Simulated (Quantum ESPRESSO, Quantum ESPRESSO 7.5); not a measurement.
## In2Te2, 2 layers, AA' stacking: a series in the field along the normal

Wanted: a table for In2Te2, 2 layers, AA' stacking against the field along the normal, and what can be fitted to it.

Method: plane-wave DFT, PBE, GBRV ultrasoft pseudopotentials (geometry by pw.x at PBE-D3(BJ), GBRV ultrasoft), in Quantum ESPRESSO 7.5.

## Step 1: The starting structure

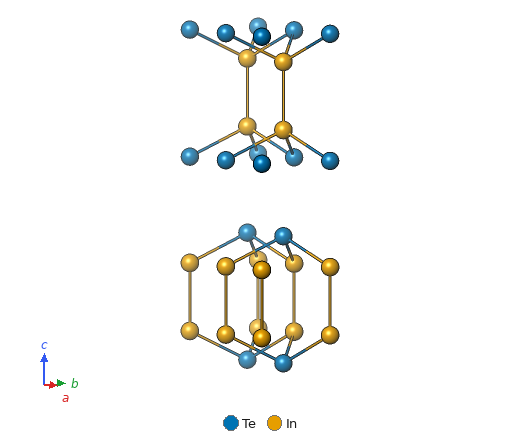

Start, viewed from the side, with the c axis up; tellurium blue, indium orange. 2×1×1 cells are drawn. Bonds to atoms that aren't drawn are left out. Some periodic images of atoms are drawn too.

The cell holds 8 atoms: 4 Te and 4 In. Cell: a = 4.415 Å, b = 4.415 Å, c = 30.799 Å, α = 90.0°, β = 90.0°, γ = 120.0°. It derives from In2Te2. Vacuum lies along c.

Set-up: Cell and atoms are relaxed without a field with a D3(BJ) correction and then held. Sawtooth field with dipole correction, 17 Å of vacuum in the starting cell, Fermi-Dirac smearing of 0.002 Ry; bands along a path at each field.

Members -0.05, 0.1, -0.1, 0.2, -0.2, 0.3 and -0.3 took the same steps and show in the table alone.

## Step 2: Relaxing cell and ions of the reference

What the set-up leaves free in this member is relaxed.

Contents of ref.relax.in:

```
&control
  prefix = 'ref.relax'
  outdir = './out'
  pseudo_dir = './pseudo'
  nstep = 80
  forc_conv_thr = 0.0004
  calculation = 'vc-relax'
  etot_conv_thr = 1e-06
/
&system
  ibrav = 0
  nat = 8
  ntyp = 2
  ecutwfc = 50
  ecutrho = 250
  vdw_corr = 'grimme-d3'
  dftd3_version = 4
  occupations = 'smearing'
  smearing = 'fd'
  degauss = 0.004
/
&electrons
  conv_thr = 1e-09
  mixing_beta = 0.4
  electron_maxstep = 120
  mixing_mode = 'plain'
/
&ions
/
&cell
  cell_dofree = '2Dxy'
  press_conv_thr = 0.3
/
ATOMIC_SPECIES
  Te  127.6000  te_pbe_v1.uspp.F.UPF
  In  114.8180  in_pbe_v1.4.uspp.F.UPF
CELL_PARAMETERS angstrom
  4.41480000000000 0.00000000000000 0.00000000000000
  -2.20740000000000 3.82332895262754 0.00000000000000
  0.00000000000000 0.00000000000000 30.79866700641545
ATOMIC_POSITIONS crystal
  Te  0.333333333300 0.666666666700 0.275985970374
  In  0.000000000000 0.000000000000 0.315911943513
  In  0.000000000000 0.000000000000 0.408123726556
  Te  0.333333333300 0.666666666700 0.448049699694
  Te  0.000000000000 0.000000000000 0.551950300306
  In  0.333333333300 0.666666666700 0.591876273444
  In  0.333333333300 0.666666666700 0.684088056487
  Te  0.000000000000 0.000000000000 0.724014029626
K_POINTS automatic
  6 6 1 0 0 0
```

The run is started by

```bash
$ OMP_NUM_THREADS=1 mpirun -n 4 pw.x -nk 2 -in ref.relax.in > ref.relax.out
```

The log of the run:

```text
Program PWSCF v.7.5 starts
[citation notice left out]

     Parallel version (MPI & OpenMP), running on       4 processor cores
     Number of MPI processes:                 4
     Threads/MPI process:                     1

     MPI processes distributed on     1 nodes
[...]
Current dimensions of program PWSCF are:
     Max number of different atomic species (ntypx) = 10
     Max number of k-points (npk) =  40000
     Max angular momentum in pseudopotentials (lmaxx) =  4
     Message from routine setup:
     using ibrav=0 with symmetry is DISCOURAGED, use correct ibrav instead

     K-points division:     npool     =       2
     R & G space division:  proc/nbgrp/npool/nimage =       2
     Subspace diagonalization in iterative solution of the eigenvalue problem:
     a serial algorithm will be used

     Parallelization info
     --------------------
     sticks:   dense  smooth     PW     G-vecs:    dense   smooth      PW
     Min         594     477    135               116962    83805   12763
     Max         595     478    136               116983    83838   12776
     Sum        1189     955    271               233945   167643   25539

     Using Slab Decomposition

     bravais-lattice index     =            0
     lattice parameter (alat)  =       8.3428  a.u.
     unit-cell volume          =    3508.1748 (a.u.)^3
     number of atoms/cell      =            8
     number of atomic types    =            2
     number of electrons       =        76.00
     number of Kohn-Sham states=           46
     kinetic-energy cutoff     =      50.0000  Ry
     charge density cutoff     =     250.0000  Ry
     scf convergence threshold =      1.0E-09
     mixing beta               =       0.4000
     number of iterations used =            8  plain     mixing
     energy convergence thresh.=      1.0E-06
     force convergence thresh. =      4.0E-04
     press convergence thresh. =      3.0E-01
     Exchange-correlation=  SLA  PW   PBX  PBC
                           (   1   4   3   4   0   0   0)
     nstep                     =           80

     celldm(1)=   8.342763  celldm(2)=   0.000000  celldm(3)=   0.000000
     celldm(4)=   0.000000  celldm(5)=   0.000000  celldm(6)=   0.000000

     crystal axes: (cart. coord. in units of alat)
               a(1) = (   1.000000   0.000000   0.000000 )
               a(2) = (  -0.500000   0.866025   0.000000 )
               a(3) = (   0.000000   0.000000   6.976232 )

     reciprocal axes: (cart. coord. in units 2 pi/alat)
               b(1) = (  1.000000  0.577350 -0.000000 )
               b(2) = (  0.000000  1.154701  0.000000 )
               b(3) = (  0.000000 -0.000000  0.143344 )

     PseudoPot. # 1 for Te read from file:
     ./pseudo/te_pbe_v1.uspp.F.UPF
     Pseudo is Ultrasoft + core correction, Zval =  6.0
     Generated by new atomic code, or converted to UPF format
     Using radial grid of  891 points,  5 beta functions with:
                l(1) =   0
                l(2) =   0
                l(3) =   1
                l(4) =   1
                l(5) =   2
     Q(r) pseudized with  6 coefficients,  rinner =    1.800   1.800   1.800
                                                       1.800   1.800

     PseudoPot. # 2 for In read from file:
     ./pseudo/in_pbe_v1.4.uspp.F.UPF
     Pseudo is Ultrasoft + core correction, Zval = 13.0
     Generated by new atomic code, or converted to UPF format
     Using radial grid of  889 points,  6 beta functions with:
                l(1) =   0
                l(2) =   0
                l(3) =   1
                l(4) =   1
                l(5) =   2
                l(6) =   2
     Q(r) pseudized with  6 coefficients,  rinner =    1.400   1.400   1.400
                                                       1.400   1.400

     atomic species   valence    mass     pseudopotential
     Te                6.00   127.60000     Te( 1.00)
     In               13.00   114.81800     In( 1.00)

     12 Sym. Ops., with inversion, found ( 6 have fractional translation)

   Cartesian axes

     site n.     atom                  positions (alat units)
         1        Te     tau(   1) = (  -0.0000000   0.5773503   1.9253420  )
         2        In     tau(   2) = (   0.0000000   0.0000000   2.2038749  )
         3        In     tau(   3) = (   0.0000000   0.0000000   2.8471656  )
         4        Te     tau(   4) = (  -0.0000000   0.5773503   3.1256984  )
         5        Te     tau(   5) = (   0.0000000   0.0000000   3.8505331  )
         6        In     tau(   6) = (  -0.0000000   0.5773503   4.1290659  )
         7        In     tau(   7) = (  -0.0000000   0.5773503   4.7723567  )
         8        Te     tau(   8) = (   0.0000000   0.0000000   5.0508895  )

     --------------------------------------------
     DFT-D3 Dispersion Correction (3-body terms):
     --------------------------------------------
       Reference C6 values for interpolation:

         atom   Coordination number   C6
         In         0.000          1515.48
         In         0.963          1357.98
         In         1.938           855.83
         In         2.935           621.66
         Te         0.000           851.07
         Te         0.981           850.20
         Te         1.964           837.16

       Values used:

         atom   Coordination number  R0_AB[au]  C6      C8
         Te         2.987            3.676    837.16  84978.06
         In         4.027            4.027    621.66  91928.94
         In         4.053            4.027    621.66  91928.93
         Te         3.135            3.676    837.16  84978.06
         Te         3.135            3.676    837.16  84978.06
         In         4.053            4.027    621.66  91928.93
         In         4.027            4.027    621.66  91928.94
         Te         2.987            3.676    837.16  84978.06

         Molecular C6 ( Ry / a.u.^6 ) =     46419.34

     number of k points=     7  Fermi-Dirac smearing, width (Ry)=  0.0040
                       cart. coord. in units 2pi/alat
        k(    1) = (   0.0000000   0.0000000   0.0000000), wk =   0.0555556
        k(    2) = (   0.0000000   0.1924501   0.0000000), wk =   0.3333333
        k(    3) = (   0.0000000   0.3849002   0.0000000), wk =   0.3333333
        k(    4) = (   0.0000000  -0.5773503   0.0000000), wk =   0.1666667
        k(    5) = (   0.1666667   0.2886751   0.0000000), wk =   0.3333333
        k(    6) = (   0.1666667   0.4811252   0.0000000), wk =   0.6666667
        k(    7) = (   0.3333333   0.5773503   0.0000000), wk =   0.1111111

[...]
0.000000000   0.000000000  30.798667006

ATOMIC_POSITIONS (crystal)
Te               0.3333333333        0.6666666667        0.2750721268
In              -0.0000000000       -0.0000000000        0.3169821675
In              -0.0000000000       -0.0000000000        0.4070520972
Te               0.3333333333        0.6666666667        0.4489178523
Te              -0.0000000000       -0.0000000000        0.5510821477
In               0.3333333333        0.6666666667        0.5929479028
In               0.3333333333        0.6666666667        0.6830178325
Te              -0.0000000000        0.0000000000        0.7249278732

[...]
NEW-OLD atomic charge density approx. for the potential
     New effective cutoffs (rho, wfc):  249.90   50.00

     negative rho (up, down):  7.165E-04 0.000E+00

     total cpu time spent up to now is      167.3 secs

     per-process dynamical memory:   146.0 Mb

     Self-consistent Calculation

     iteration #  1     ecut=    50.00 Ry     beta= 0.40
     Davidson diagonalization with overlap
     ethr =  1.00E-06,  avg # of iterations =  9.6

     negative rho (up, down):  7.258E-04 0.000E+00

     total cpu time spent up to now is      181.7 secs

     total energy              =    -640.26089346 Ry
     estimated scf accuracy    <       0.00283596 Ry

[...]
iteration # 10     ecut=    50.00 Ry     beta= 0.40
[...]
negative rho (up, down):  7.390E-04 0.000E+00

[...]
End of self-consistent calculation

[...]
the Fermi energy is     1.1749 ev

!    total energy              =    -640.26204094 Ry
     estimated scf accuracy    <          1.8E-10 Ry
     smearing contrib. (-TS)   =      -0.00002268 Ry
     internal energy E=F+TS    =    -640.26201825 Ry

     The total energy is F=E-TS. E is the sum of the following terms:
     one-electron contribution =   -2911.69133740 Ry
     hartree contribution      =    1488.96077879 Ry
     xc contribution           =    -208.86437727 Ry
     ewald contribution        =     991.48954565 Ry
     DFT-D3 Dispersion         =      -0.15662802 Ry

     convergence has been achieved in  10 iterations

     negative rho (up, down):  7.390E-04 0.000E+00

     Forces acting on atoms (cartesian axes, Ry/au):

     atom    1 type  1   force =     0.00000000    0.00000000   -0.01157554
     atom    2 type  2   force =    -0.00000000   -0.00000000    0.00629949
     atom    3 type  2   force =    -0.00000000   -0.00000000   -0.00674873
     atom    4 type  1   force =     0.00000000    0.00000000    0.01049294
     atom    5 type  1   force =    -0.00000000   -0.00000000   -0.01049294
     atom    6 type  2   force =    -0.00000000   -0.00000000    0.00674873
     atom    7 type  2   force =     0.00000000    0.00000000   -0.00629949
     atom    8 type  1   force =     0.00000000    0.00000000    0.01157554

     Total force =     0.025664     Total SCF correction =     0.000075

     Computing stress (Cartesian axis) and pressure

     negative rho (up, down):  7.390E-04 0.000E+00
          total   stress  (Ry/bohr**3)                   (kbar)     P=        0.55
  -0.00001891   0.00000000  -0.00000000           -2.78        0.00       -0.00
   0.00000000  -0.00001891  -0.00000000            0.00       -2.78       -0.00
   0.00000000   0.00000000   0.00004910            0.00        0.00        7.22

     Energy error            =      3.3E-03 Ry
     Gradient error          =      1.2E-02 Ry/Bohr
     Cell gradient error     =      2.8E+00 kbar

     number of scf cycles    =   3
     number of bfgs steps    =   2

     enthalpy           old  =    -640.2587108513 Ry
     enthalpy           new  =    -640.2620409361 Ry

     CASE: enthalpy          _new < enthalpy          _old

     new trust radius        =       0.0359049299 bohr
     new conv_thr            =       0.0000000003 Ry

     new unit-cell volume =   3506.73016 a.u.^3 (   519.64380 Ang^3 )
     density =      3.09862 g/cm^3

CELL_PARAMETERS (angstrom)
   4.413890937   0.000000000   0.000000000
  -2.206945469   3.822541681   0.000000000
   0.000000000   0.000000000  30.798667006

ATOMIC_POSITIONS (crystal)
Te               0.3333333333        0.6666666667        0.2744552147
In              -0.0000000000       -0.0000000000        0.3174545147
In              -0.0000000000       -0.0000000000        0.4065640434
Te               0.3333333333        0.6666666667        0.4494864849
Te              -0.0000000000       -0.0000000000        0.5505135151
In               0.3333333333        0.6666666667        0.5934359566
In               0.3333333333        0.6666666667        0.6825454853
Te              -0.0000000000        0.0000000000        0.7255447853

[...]
NEW-OLD atomic charge density approx. for the potential
     New effective cutoffs (rho, wfc):  250.10   50.02

     negative rho (up, down):  7.166E-04 0.000E+00

     total cpu time spent up to now is      241.4 secs

     per-process dynamical memory:   146.0 Mb

[...]
!    total energy              =    -640.26339137 Ry
[...]
Total force =     0.014772     Total SCF correction =     0.000056
[...]
number of bfgs steps    =   3
[...]
new trust radius        =       0.0155034259 bohr
[...]
!    total energy              =    -640.26387729 Ry
[...]
Total force =     0.015619     Total SCF correction =     0.000028
[...]
number of bfgs steps    =   4
[...]
WARNING: bfgs curvature condition failed, Theta= 0.938
     new trust radius        =       0.0170537685 bohr
[...]
!    total energy              =    -640.26447507 Ry
[...]
Total force =     0.015517     Total SCF correction =     0.000019
[...]
number of bfgs steps    =   5
[...]
new trust radius        =       0.0255806527 bohr
[...]
!    total energy              =    -640.26529320 Ry
[...]
Total force =     0.014193     Total SCF correction =     0.000047
[...]
number of bfgs steps    =   6
[...]
new trust radius        =       0.0383709790 bohr
[...]
!    total energy              =    -640.26630719 Ry
[...]
Total force =     0.011406     Total SCF correction =     0.000074
[...]
number of bfgs steps    =   7
[...]
new trust radius        =       0.0575564685 bohr
[...]
!    total energy              =    -640.26731071 Ry
[...]
!    total energy              =    -640.26863665 Ry
[...]
Total force =     0.006015     Total SCF correction =     0.000037
[...]
number of bfgs steps    =  19
[...]
new trust radius        =       0.0348126097 bohr
[...]
!    total energy              =    -640.26877874 Ry
[...]
Total force =     0.005972     Total SCF correction =     0.000028
[...]
number of bfgs steps    =  20
[...]
new trust radius        =       0.0522189146 bohr
[...]
Self-consistent Calculation

     iteration #  1     ecut=    50.00 Ry     beta= 0.40
     Davidson diagonalization with overlap
     ethr =  1.00E-06,  avg # of iterations = 11.4

     negative rho (up, down):  4.237E-04 0.000E+00

     total cpu time spent up to now is     1621.8 secs

     total energy              =    -640.23865145 Ry
     estimated scf accuracy    <       0.05766196 Ry

[...]
iteration #  9     ecut=    50.00 Ry     beta= 0.40
[...]
negative rho (up, d
[key lines of the parts left out:]
total energy              =    -640.26899311 Ry
the Fermi energy is     1.5220 ev
convergence has been achieved in  11 iterations
```

The job ended after 37 min (4 MPI ranks of Arm Neoverse V1, shared host; peak memory 1.4 GiB).

Relaxation path (22 of 28):

```
step  energy less that of the first step (eV)  largest force (eV/Å)  volume (Å³)
   1                                   0.0000                0.7649       519.86
   2                                  -0.0645                0.4913       520.41
   4                                  -0.1282                0.1470       519.64
   5                                  -0.1348                0.1867       518.50
   6                                  -0.1429                0.1992       517.01
   7                                  -0.1541                0.1926       514.77
   9                                  -0.1815                0.1114       506.43
  10                                  -0.1867                0.0688       501.19
  11                                  -0.1871                0.0616       500.96
  13                                  -0.1882                0.0647       500.51
  14                                  -0.1891                0.0683       500.12
  15                                  -0.1905                0.0702       499.57
  16                                  -0.1922                0.0675       498.81
  18                                  -0.1963                0.0827       496.45
  19                                  -0.1981                0.0891       495.02
  20                                  -0.1995                0.0838       494.45
  22                                  -0.2044                0.0695       494.65
  23                                  -0.2072                0.0743       495.94
  24                                  -0.2078                0.0520       496.63
  25                                  -0.2081                0.0179       497.10
  27                                  -0.2082                0.0016       497.06
  28                                  -0.2068                0.0017       497.06
```

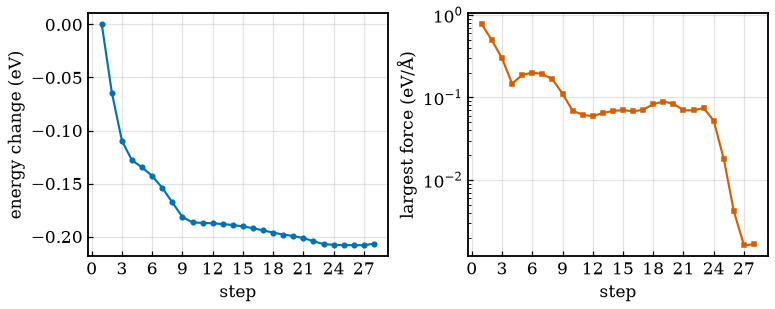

Energy and largest force along the relaxation.

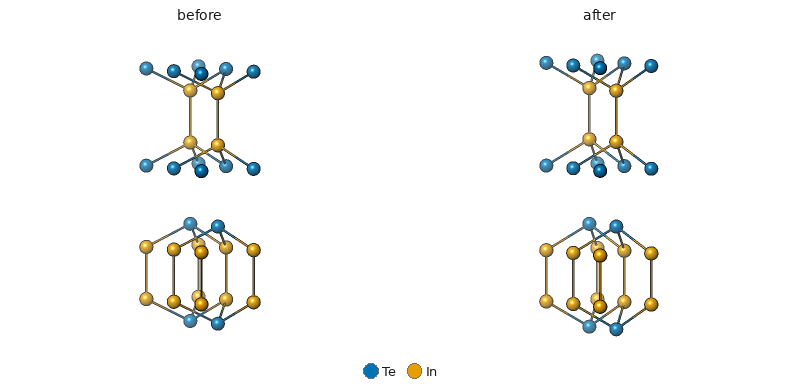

Before and after, at one scale. Bonds to atoms that aren't drawn are left out.

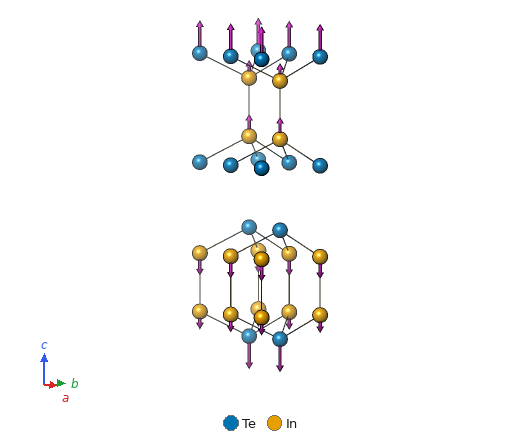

Displacements in the relaxation, exaggerated, measured against the changing cell; the longest in the cell stands for 0.31 Å. Bonds to atoms that aren't drawn are left out. 2×1×1 cells are drawn. Some periodic images of atoms are drawn too.

```
cell as run  before  after  change
      a (Å)   4.415  4.317  -2.2 %
      b (Å)   4.415  4.317  -2.2 %
```

The atoms that moved most (Å, along periodic axes as changes of fractional coordinates times the final cell, across vacuum about the mean position):

```
atom     dx     dy      dz  length
 Te8  0.000  0.000   0.307   0.307
 Te1  0.000  0.000  -0.307   0.307
 In6  0.000  0.000   0.181   0.181
 In3  0.000  0.000  -0.181   0.181
 In2  0.000  0.000  -0.131   0.131
 In7  0.000  0.000   0.131   0.131
```

Final coordinates:

```cif
data_structure
_symmetry_space_group_name_H-M 'P 1'
_symmetry_Int_Tables_number 1
_cell_length_a 4.3169
_cell_length_b 4.3169
_cell_length_c 30.7987
_cell_angle_alpha 90.000
_cell_angle_beta 90.000
_cell_angle_gamma 120.000
_cell_volume 497.06
loop_
_atom_site_label
_atom_site_type_symbol
_atom_site_fract_x
_atom_site_fract_y
_atom_site_fract_z
_atom_site_occupancy
Te1 Te 0.33333 0.66667 0.26602 1
In2 In 0.00000 0.00000 0.31167 1
In3 In 0.00000 0.00000 0.40224 1
Te4 Te 0.33333 0.66667 0.44791 1
Te5 Te 0.00000 0.00000 0.55209 1
In6 In 0.33333 0.66667 0.59776 1
In7 In 0.33333 0.66667 0.68833 1
Te8 Te 0.00000 0.00000 0.73398 1
```

 The last row is no step: it is a fresh SCF in the final cell with a new plane-wave basis, +1 meV from the row before.

Read from the output:

| Property | Result |
| --- | --- |
| free energy | -8711.3058 eV |
| Fermi energy | 1.465 eV |

(Part 1 of 4 ends here.)

[Logs are printed without paths, hosts, clocks, repeated set-up lines and the standing remarks that a program may print on its own settings, such as how far it seeks lower states.]

[Hosts, paths, dates, database ids (printed as entryN), source tags and the programs' standing remarks are cut or masked in the printed files.]

[Maps of the electrostatic potential energy from the unnamed code leave out the sawtooth potential of an applied field or a dipole correction, so their vacuum need not be flat; planar profiles and work functions include it.]
